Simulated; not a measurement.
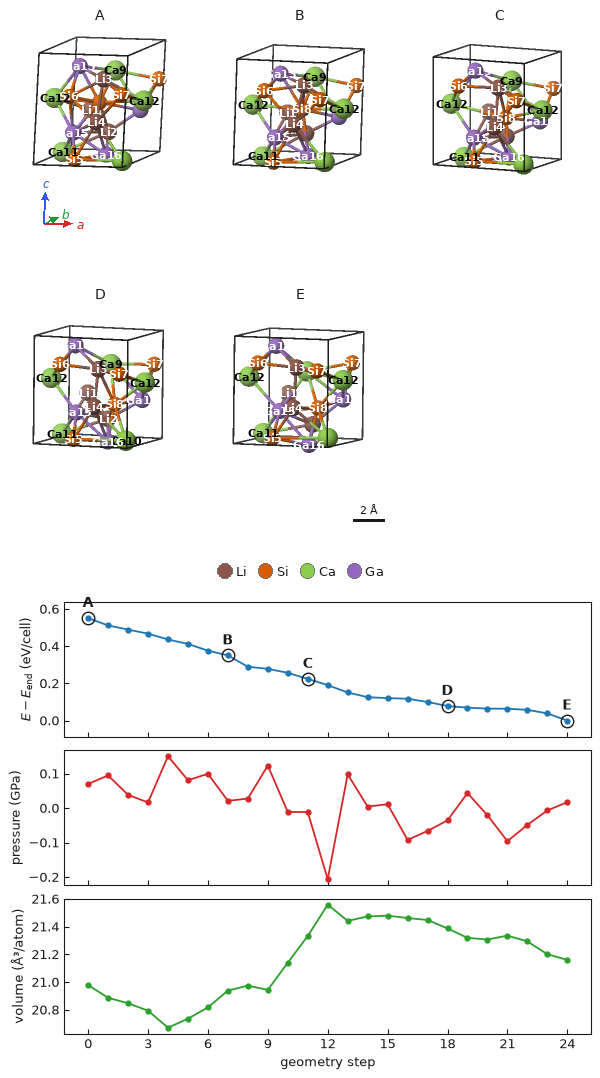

Frames of a relaxation of solid LiCaGaSi (a generated structure, set up in P1) (coarse preliminary run), marked on the history of the run. Style: ball-and-stick. Shown: the cell of the calculation (origin shifted), slightly off an axis.

Case: elements placed on the bcc lattice with unlike neighbours, relaxed further on a centred mesh.

The calculation used DFT PBE, scalar-relativistic, plane waves, PAW.

Input file:
```yaml
crystal:
  lattice:
    - [6.6609547512, -0.375682247, 0.1342666275]
    - [-0.375682247, 6.8586119891, 0.5133512182]
    - [0.1342666275, 0.5133512182, 7.4122983764]
  atoms:
    - { symbol: Li, position: [0.9927879393, 0.1150808669, 0.5979263298] }
    - { symbol: Li, position: [0.2870833946, 0.9334656, 0.431503469] }
    - { symbol: Li, position: [0.4060750324, 0.4352230803, 0.9760131001] }
    - { symbol: Li, position: [0.383083495, 0.3513585187, 0.6042718747] }
    - { symbol: Si, position: [0.185932412, 0.2899810339, 0.2738448977] }
    - { symbol: Si, position: [0.0663980731, 0.3517346898, 0.8265018911] }
    - { symbol: Si, position: [0.7206041862, 0.1822101374, 0.8810416942] }
    - { symbol: Si, position: [0.2710274902, 0.681844015, 0.7318530541] }
    - { symbol: Ca, position: [0.3031667452, 0.9968218415, 0.9728910539] }
    - { symbol: Ca, position: [0.7062266634, 0.3272969577, 0.2672552083] }
    - { symbol: Ca, position: [0.8130319295, 0.8636979449, 0.2485032507] }
    - { symbol: Ca, position: [0.7754812774, 0.6594534556, 0.7612364612] }
    - { symbol: Ga, position: [0.0665906539, 0.5917713272, 0.0646332677] }
    - { symbol: Ga, position: [0.5928100925, 0.0256825321, 0.6193669445] }
    - { symbol: Ga, position: [0.0483061985, 0.5464461132, 0.4741351852] }
    - { symbol: Ga, position: [0.3986541324, 0.6264932429, 0.2732514297] }
  symmetry: { detect: false }
basis:
  ecutwfc: 420
kpoints:
  mp_grid: { grid: [3, 3, 3] }
hamiltonian:
  xc: pbe
scf:
  occupations: { method: gaussian, width: 0.1 }
  lower_state_search: "off"
output:
  forces: true
  stress: true
  eigenvalues: true
relax:
  adjacent_minimum: "off"
  f_tol: 0.04
  max_steps: 25
  cell: { stress_tol: 0.3 }
```

Command:
```bash
dft run input.yaml --threads 4 --pin off --max-ram 9216MiB --backend cpu --events-out ev --progress --plain --runs-dir out
```

Q: What happens along the run?

A: The relaxation stopped without meeting its thresholds, so the last structure isn't shown to be converged. It used up its limit of 25 steps. Si8 moves most relative to the cell: 1.92 Å along [1 0 −1]. Largest moves by element: Si 1.92 Å, Ca 1.01 Å, Li 0.64 Å, Ga 0.63 Å. The drawn cell changes as follows: a 6.673 → 7.068 Å (+5.9 %), b 6.888 → 6.730 Å (−2.3 %), c 7.431 → 7.184 Å (−3.3 %), α 81.8° → 90.5°, β 88.0° → 88.7°, γ 96.3° → 97.7°; the volume changes by +0.9 %. Among the contacts that change: Si6–Si8 2.516 → 5.223 Å, Si8–Ga13 2.740 → 4.995 Å, Si8–Ca10 5.438 → 3.327 Å, Ca9–Ga15 5.367 → 3.323 Å. Bond angles that change, for instance: Ca9–Si8–Ga15 142.2° → 70.4°, Li1–Si6–Ga13 168.9° → 117.0°, Li4–Si8–Ca9 154.2° → 105.4°. The space group stays P1 (No. 1). Over 24 geometry steps the energy falls by 0.551 eV per cell of the calculation. The largest force component goes from 0.39 to 0.11 eV/Å. Pressure: 0.07 GPa at the start and 0.02 GPa at the end. The run took 3.6 min on 4 threads of Intel(R) Xeon(R) 6975P-C (Granite Rapids), with other jobs on the host, peak memory 1.1 GiB. From step 0 to 7: Si6 moves most (0.81 Å), volume −0.2 %, energy −0.201 eV per cell of the calculation. From step 7 to 11: Si8 moves most (0.59 Å), volume +1.9 %, energy −0.126 eV per cell of the calculation. From step 11 to 18: Si8 moves most (0.75 Å), volume +0.3 %, energy −0.146 eV per cell of the calculation. From step 18 to 24: Li3 moves most (0.61 Å), volume −1.1 %, energy −78.0 meV per cell of the calculation.

```tsv
step	E − E(0), meV/atom	largest force component, eV/Å	pressure, GPa	volume, Å³/atom
0	0.00	0.3894	0.07	20.978
1	-2.49	0.1522	0.09	20.886
2	-3.88	0.1547	0.04	20.847
3	-5.25	0.1602	0.02	20.793
4	-7.18	0.0983	0.15	20.671
5	-8.70	0.0861	0.08	20.736
6	-10.95	0.1650	0.10	20.817
7	-12.55	0.3533	0.02	20.938
8	-16.36	0.1158	0.03	20.974
9	-17.07	0.1416	0.12	20.943
10	-18.40	0.1955	-0.01	21.139
11	-20.45	0.2243	-0.01	21.332
12	-22.54	0.2152	-0.21	21.558
13	-25.00	0.1230	0.10	21.441
14	-26.59	0.0639	0.00	21.473
15	-26.90	0.0757	0.01	21.479
16	-27.12	0.1542	-0.09	21.462
17	-28.20	0.0851	-0.07	21.448
18	-29.56	0.0749	-0.04	21.387
19	-30.11	0.0976	0.04	21.319
20	-30.42	0.0425	-0.02	21.307
21	-30.48	0.0810	-0.10	21.335
22	-30.83	0.1196	-0.05	21.293
23	-32.04	0.1157	-0.01	21.201
24	-34.44	0.1142	0.02	21.160
```
